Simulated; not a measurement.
# Settings and their price: random zinc-blende (Al, Ga, In)P solid solution (64 atoms)

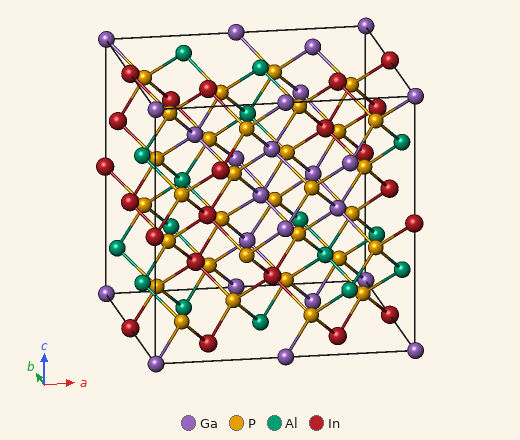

The cell (gallium purple, phosphorus orange, aluminium teal, indium red). Bonds to atoms that aren't drawn are left out. Some periodic images of atoms are drawn too.

The cell holds 64 atoms: 11 Ga, 32 P, 10 Al and 11 In. Cell: a = 11.188 Å, b = 11.188 Å, c = 11.188 Å, α = 90.0°, β = 90.0°, γ = 90.0°. It derives from AlP and InP and GaP. Zinc-blende lattice (a = 5.594 Å, the mean of the end members), 2 x 2 x 2 cells, metal sites filled at random with 10 Al, 11 Ga, 11 In; not relaxed, displaced by a Gaussian of 0.02 Å.

Geometry: as built.

Reference run: Kohn-Sham DFT, PBE, PAW (set soft_2), plane waves, cutoff 420 eV, Γ point, fixed occupations.

| Quantity | Value |
| --- | --- |
| r.m.s. force component | 0.6514 eV/Å |
| pressure | 4.036 GPa |
| gap (highest filled to lowest empty level) | 1.542 eV |
| SCF cycles | 8 |
| time | 21 s on 4 threads of Arm Neoverse V1, shared host |

Q: Estimate how much each variant changes the results, and its time and memory.
- functional HSE06
- functional r2SCAN (500 eV)
- functional LDA
- functional HSE06, support functions
- functional PBE0
- functional PBEsol
- functional B3LYP
- hamiltonian.xc = "r2scan", scf.convergence.dr2_threshold = 1e-06, scf.occupations.method = "gaussian" and scf.occupations.width = 0.001

Differences are against the plane-wave reference (Kohn-Sham DFT, PBE, PAW (set soft_2), plane waves), whose r.m.s. force component is 0.651 eV/Å. Times are for 4 threads of Arm Neoverse V1, shared host. The reference's time includes grids, which some other runs skip.

| run | Δ force, r.m.s. (meV/Å) | share of r.m.s. force (%) | Δ pressure (GPa) | Δ gap (eV) | cycles | time | host memory (GiB) |
| --- | --- | --- | --- | --- | --- | --- | --- |
| reference | - | - | - | - | 8 | 21 s | 1.6 |
| functional HSE06 | 18.0 | 2.77 | -1.72 | 0.682 | 22 | 5.4 min | 3.6 |
| functional r2SCAN (500 eV) | 27.8 | 4.27 | -1.77 | 0.283 | 8 | 56 s | 4.1 |
| functional LDA | 72.9 | 11.2 | -4.57 | -0.190 | 9 | 21 s | 1.5 |
| functional HSE06, support functions | 17.8 | 2.74 | -1.72 | 0.682 | 14 | 20 min | 10 |
| functional PBE0 | 21.0 | 3.23 | -1.91 | 1.37 | 23 | 5.6 min | 3.6 |
| functional PBEsol | 49.0 | 7.53 | -2.61 | -0.128 | 8 | 19 s | 1.6 |
| functional B3LYP | 43.7 | 6.70 | 0.994 | 1.23 | 22 | 4.8 min | 3.6 |
| hamiltonian.xc = "r2scan", scf.convergence.dr2_threshold = 1e-06, scf.occupations.method = "gaussian" and scf.occupations.width = 0.001 | 27.8 | 4.27 | -1.77 | 0.283 | 7 | 52 s | 4.0 |

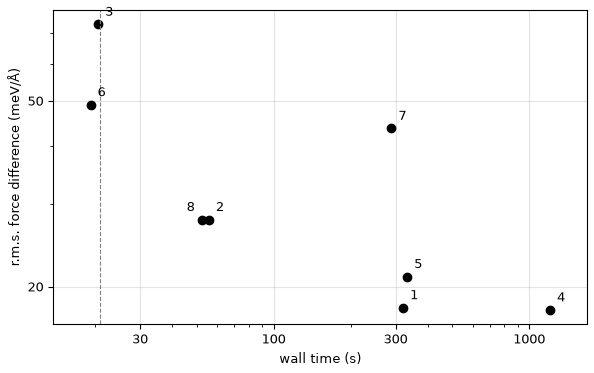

Force difference from the reference against wall time; the dashed line marks the reference's time. Points: 1 functional HSE06; 2 functional r2SCAN (500 eV); 3 functional LDA; 4 functional HSE06, support functions; 5 functional PBE0; 6 functional PBEsol; 7 functional B3LYP; 8 hamiltonian.xc = "r2scan", scf.convergence.dr2_threshold = 1e-06, scf.occupations.method = "gaussian" and scf.occupations.width = 0.001.

Among the changes of functional, dispersion, potentials or spin set against this reference that can be judged, functional LDA moves the forces most, by 73 meV/Å r.m.s. (11 %). Left aside, for changing more than the model or being in doubt: functional HSE06, support functions (18 meV/Å) and hamiltonian.xc = "r2scan", scf.convergence.dr2_threshold = 1e-06, scf.occupations.method = "gaussian" and scf.occupations.width = 0.001 (28 meV/Å). The gap changes by +0.68 eV with HSE06. 

[Hosts, paths, dates, database ids (printed as entryN), source tags and the programs' standing remarks are cut or masked in the printed files.]
